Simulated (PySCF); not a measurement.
# EPR calculation, with input and output: C$_{5}$H$_{9}$O$_{3}$

System: C$_{5}$H$_{9}$O$_{3}$, multiplicity 2.
Method: UKS B3LYP, pcH-1 on C H O, non-relativistic, mean-field spin-orbit, GIAO (PySCF 2.14.0).

It belongs to a series of runs on one base structure; here: H removed from sp3 C.

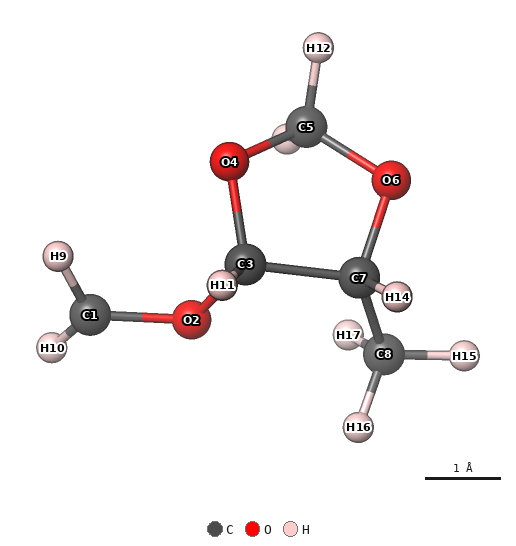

*The structure as given in the input (ball-and-stick view, seen on its broad side; atoms are numbered from 1 in the order of the input).*

Bond lengths as drawn: C–C 1.52 to 1.56 Å, C–H 1.07 to 1.11 Å and C–O 1.37 to 1.42 Å.

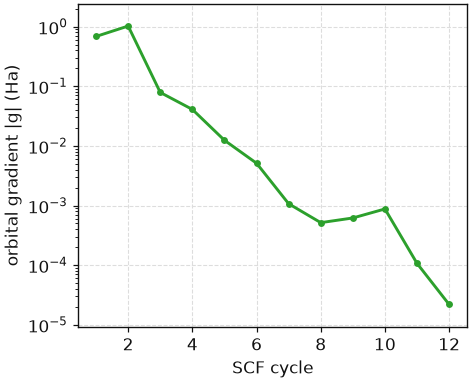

*Convergence of the self-consistent field: orbital gradient |g| against the SCF cycle.*

All cycles printed in the log are drawn one after another.

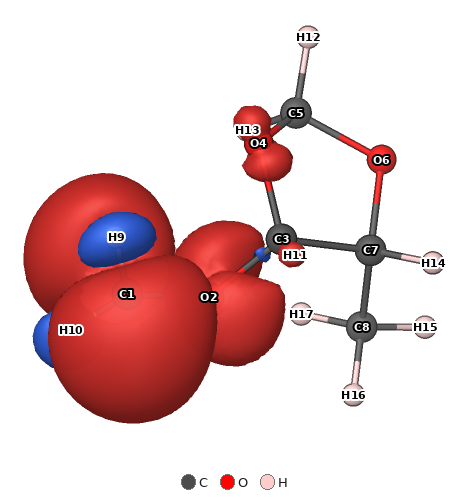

*Isosurfaces of the spin density at +0.008 (red) and −0.008 e/Å³ (blue), seen at a tilt.*

The unpaired spin (1 electron) lies mostly on C1 (about 0.7) and O2 (about 0.2), in electrons by Hirshfeld's partition.

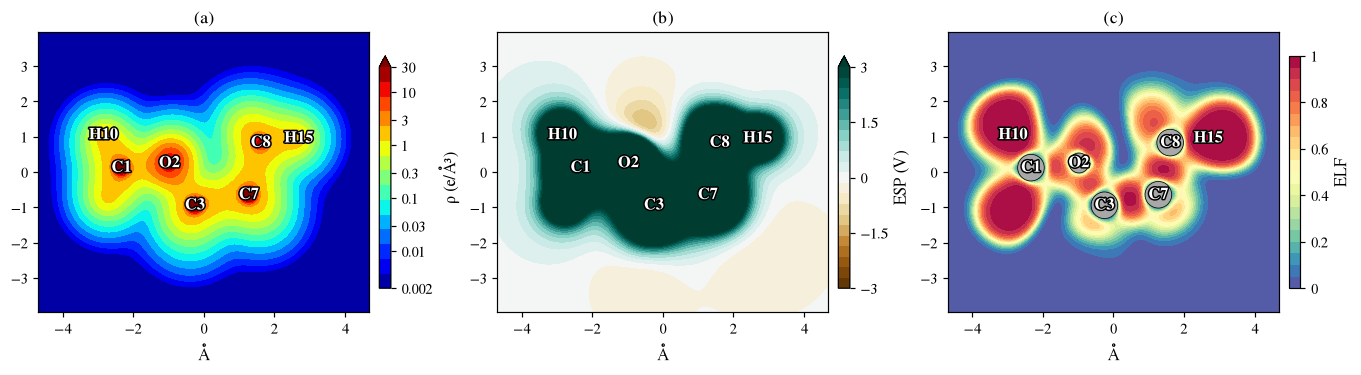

*(a) electron density; (b) electrostatic potential; (c) electron localisation function on the plane of atoms C1, O2 and C3. Grey discs, where drawn, cover atomic cores.*

Atoms in the plane: C, O and H.

The input and output of the run follow.

Input
```
{"job": {"kind": "epr", "basis": "pcH-1"}, "charge": 0, "multiplicity": 2}
C      2.459102    -0.755468     0.324752
O      1.111843    -0.804746     0.098638
C      0.571636     0.302019    -0.561188
O      0.672582     1.477138     0.198080
C     -0.541008     1.583421     0.894298
O     -1.531619     1.145415     0.016829
C     -0.958796     0.105484    -0.765099
C     -1.460326    -1.270337    -0.345858
H      2.964924     0.188164     0.243306
H      2.805195    -1.534599     0.973258
H      1.115063     0.478130    -1.501803
H     -0.715866     2.630046     1.151249
H     -0.513686     0.963911     1.810559
H     -1.232893     0.303739    -1.807398
H     -2.539409    -1.302072    -0.468249
H     -0.999528    -2.033688    -0.965180
H     -1.214212    -1.464526     0.693896
```

The first line tells a small driver script what to run in PySCF; the rest is the geometry in Å.

Run as:
```bash
OMP_NUM_THREADS=1 python <driver script> task.json out
```

Output
```
UKS, coarse grid
  cycle   1  E = -421.40265838  |g| = 6.83e-01
  cycle   2  E = -421.20437824  |g| = 1.02e+00
  cycle   3  E = -421.55757493  |g| = 7.86e-02
  cycle   4  E = -421.55932706  |g| = 4.08e-02
  cycle   5  E = -421.55996801  |g| = 1.24e-02
  cycle   6  E = -421.56001230  |g| = 5.11e-03
  cycle   7  E = -421.56002341  |g| = 1.07e-03
  cycle   8  E = -421.56002407  |g| = 5.16e-04
UKS, final grid
  cycle   1  E = -421.56003090  |g| = 6.18e-04
  cycle   2  E = -421.56003078  |g| = 8.75e-04
  cycle   3  E = -421.56003105  |g| = 1.07e-04
  cycle   4  E = -421.56003106  |g| = 2.19e-05
E = -421.56003106 Eh   <S^2> = 0.7532 (exact 0.7500)
g shifts (ppm)      1          2          3
  rmc          -183       -183       -183
  gc             -3         42         29
  oz_so          66       1304       2018
  total        -120       1164       1863
hyperfine (MHz)  atom isotope    a_iso     a_fc   dipolar eigenvalues
    0   13C     136.60     136.60    -77.27    -75.64    152.91
    1   17O     -21.94     -21.94    -62.15     29.76     32.39
    2   13C      -4.89      -4.89     -1.48     -0.78      2.26
    3   17O      -0.12      -0.12     -3.11      1.23      1.88
    4   13C       0.30       0.30     -0.39     -0.35      0.74
    5   17O       0.11       0.11     -0.21      0.04      0.17
    6   13C      -1.53      -1.53     -0.45     -0.36      0.81
    7   13C      -0.21      -0.21     -0.50     -0.21      0.70
    8    1H     -40.09     -40.09    -36.10     -0.97     37.07
    9    1H     -47.01     -47.01    -35.95     -1.38     37.33
   10    1H      10.03      10.03     -4.51     -3.63      8.14
   11    1H       0.10       0.10     -0.80     -0.77      1.57
   12    1H       0.01       0.01     -1.64     -1.53      3.17
   13    1H      -0.17      -0.17     -1.08     -1.06      2.14
   14    1H      -0.17      -0.17     -0.76     -0.67      1.43
   15    1H       0.25       0.25     -1.73     -1.52      3.25
   16    1H       0.24       0.24     -1.91     -1.75      3.66
```

Key numbers

| quantity | value |
| --- | --- |
| outcome | converged |
| total energy | −421.560031 hartree |
| ⟨S²⟩ | 0.753 |
| isotropic g | 2.0033 |
| hardware | 1 CPU thread, shared host |
| wall time | 62 s |
| peak memory | 0.96 GiB |

Hardware used: one thread of Arm Neoverse V2. The machine was shared with other jobs.
